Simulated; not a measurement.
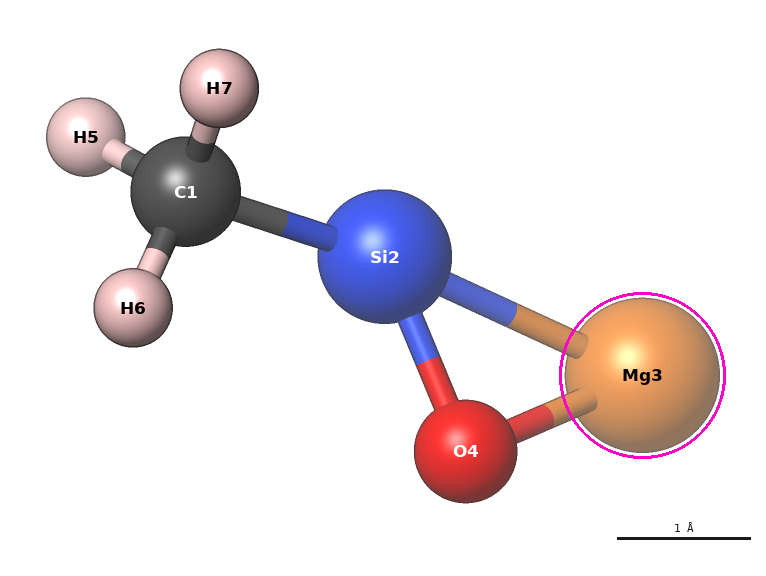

Orthographic view. Depth is shown by fading: the farther an atom, the more it takes the colour of the background. State: charge +1, singlet. The geometry was computed by an optimisation with PBE0-D4/def2-TZVP. No frequency run is at hand to confirm it as a minimum.

Which atoms are bonded to the circled atom?

Answer. The circled atom is Mg3; it is bonded to Si2, O4.

Which atom is farthest from the viewer?

Answer. Mg3, 1.6 Å behind the mean position.

What is the shortest path along bonds from the circled atom to H7?

Answer. Mg3–Si2–C1–H7, 3 bonds; through space the two are 4.75 Å apart.

Of C1 and H5, which is nearer the viewer?

Answer. C1; the bond to H5 points away from the viewer, so it looks shorter than its 1.09 Å.

Time and hardware: the PBE0-D4/def2-TZVP run behind this (7 atoms in its input) took 29 s (wall time) on 2 threads of Arm Neoverse V1. The host was shared, so the time is rough. The program was a development build.
